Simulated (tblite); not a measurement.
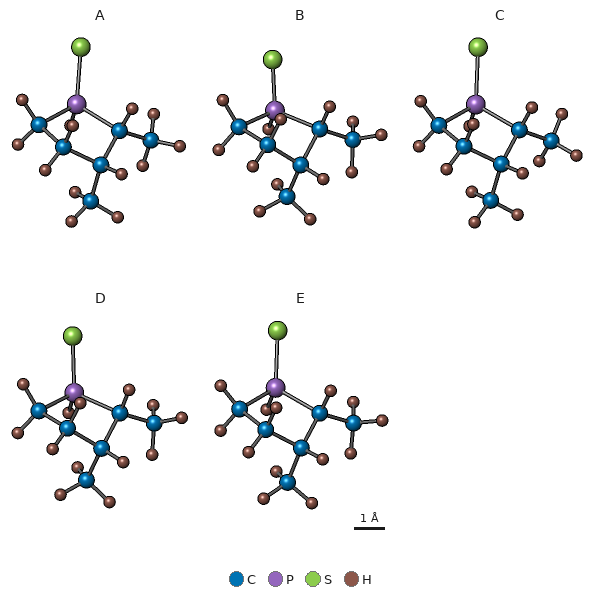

5 geometries from one relaxation of C6H13PS, in shuffled order. The picture is a ball-and-stick view, seen at a tilt.

The calculation used tblite 0.8.0, GFN2-xTB geometry optimisation, gas phase. 

Q: Order the frames from highest to lowest energy.

A: B, D, E, A, C. They are steps 0, 4, 23, 41, 80, at +2.197 eV, +0.431 eV, +0.106 eV, +0.036 eV relative to the last. An H atom moves most after the best rigid fit: 0.88 Å. Largest moves by element: H 0.88 Å, S 0.47 Å, C 0.26 Å, P 0.21 Å. Near-neighbour distances that change, for instance: P–S 1.709 → 1.930 Å, C–H 1.129 → 1.088 Å, C–P 1.819 → 1.853 Å, C–C 1.501 → 1.534 Å. Among the angles between lasting bonds that change: C–P–S 107.1° → 118.3°, C–P–H 112.4° → 103.3°, C–P–H 111.9° → 104.1°. Groups turn about C–C by about 40°, C–C by about 20°. The energy falls by 2.197 eV in 80 geometry steps.

The GFN2-xTB geometry optimisation behind this (21 atoms in its input) took 0.73 s on one thread of Arm Neoverse V1, with a peak memory of 0.18 GiB. The host was shared with other jobs, which can slow a run.
